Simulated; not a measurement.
# 1T-MgBr₂ 3 layers: how its atoms lie

1T-MgBr₂ 3 layers; a = 3.821 Å in the plane. The picture shows the structure after relaxing cell and atoms with PBE with D3(BJ) dispersion.

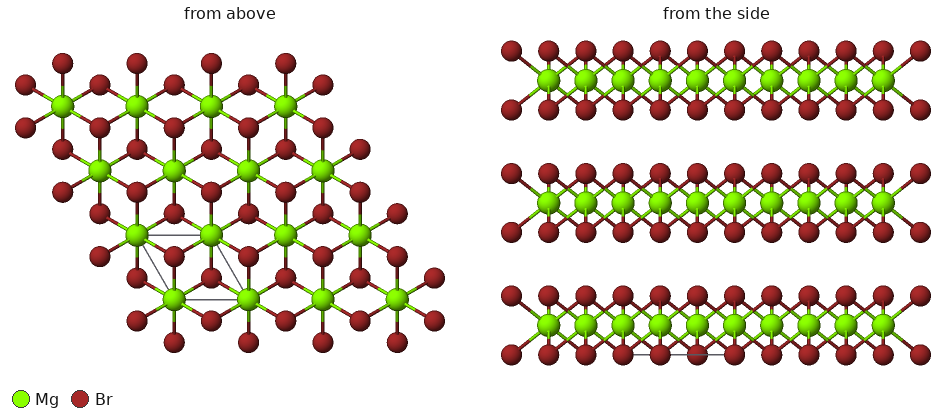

Three layers lie on one another. The gap between them, from the highest nuclei of one to the lowest of the next, measures 3.27 Å, and no bonds cross it. The closest atoms on its two sides are 3.94 Å apart. Each Mg has six Br neighbours, 2.67–2.68 Å away, at the corners of an octahedron. Seen from above, the upper and lower neighbours of Mg show at different places, turned by about 60°, which tells the octahedron from a prism.

The run (cell relaxation, PBE-D3(BJ), MgBr2, 9 atoms, k-mesh 12×12×1, cutoff 420 eV) took 4 min on 4 threads of Intel Xeon at 2.50GHz (Skylake/Cascade Lake), shared host.
